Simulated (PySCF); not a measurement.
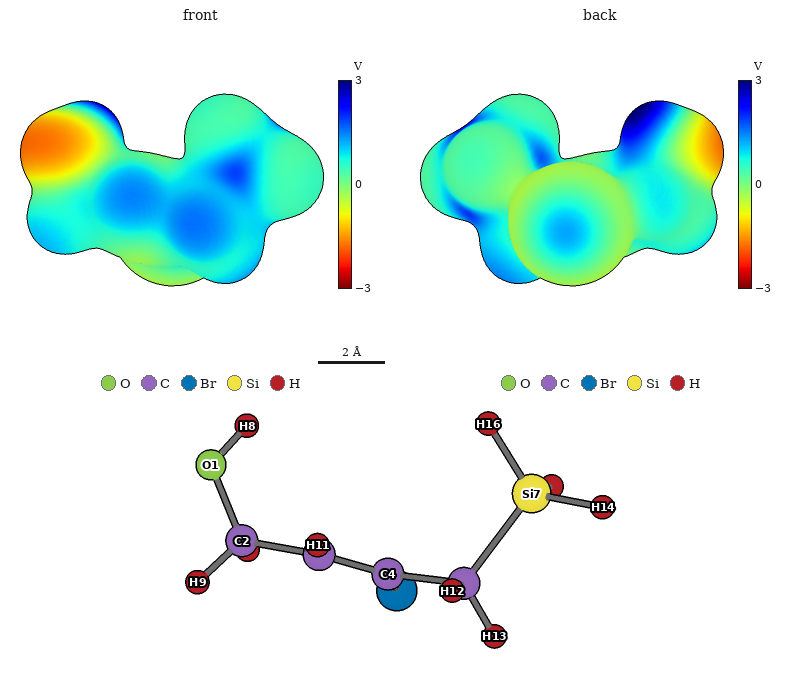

*C4H9BrOSi (SMILES OC/C=C(\Br)C[SiH3]). The electrostatic potential painted on the density surface at 0.004 e/bohr³, seen from the front and from behind; red is negative and blue positive. The bare structure is drawn below in the same view.*

Geometry: GFN2-xTB.

Computed with PBE0/def2-SVPD, SCF density, gas phase in PySCF.

The calculation's input:

```
{"job": {"kind": "uv", "xc": "PBE0", "basis": "def2-SVPD", "nstates": 8, "ntriplets": 3}, "charge": 0, "multiplicity": 1}
O      2.714506     1.598624    -0.211652
C      2.405006     0.225312    -0.323874
C      0.965059     0.004819    -0.679274
C      0.064023    -0.706085    -0.016740
Br     0.544081    -1.648127     1.586731
C     -1.368226    -0.842041    -0.369615
Si    -2.477194     0.244768     0.760584
H      2.204087     1.972661     0.515171
H      3.043427    -0.144746    -1.132999
H      2.667779    -0.308359     0.598686
H      0.639785     0.528473    -1.569328
H     -1.510849    -0.548067    -1.410394
H     -1.679335    -1.883264    -0.274359
H     -3.848310     0.085711     0.280724
H     -2.355575    -0.198311     2.146560
H     -2.015863     1.627574     0.621061
```

Command:

```sh
OMP_NUM_THREADS=1 python probes_run.py task.json out
```

Where is the surface potential most negative and most positive?

Answer. The most negative region (about −1.8 V, or −42 kcal/mol for a unit charge) lies over O1, the most positive (about +2.9 V, or +67 kcal/mol for a unit charge) over H8. Br5 shows a σ-hole: about +1.3 V, or +30 kcal/mol for a unit charge at the tip opposite its bond, against about −0.2 V on its flanks. O1 is a likely acceptor of a hydrogen bond.

Timing: the TDDFT PBE0/def2-SVPD run behind this (16 atoms in its input) took 73 s on one thread of Arm Neoverse V1, with a peak memory of 0.96 GiB. The host was shared with other jobs, which can slow a run.
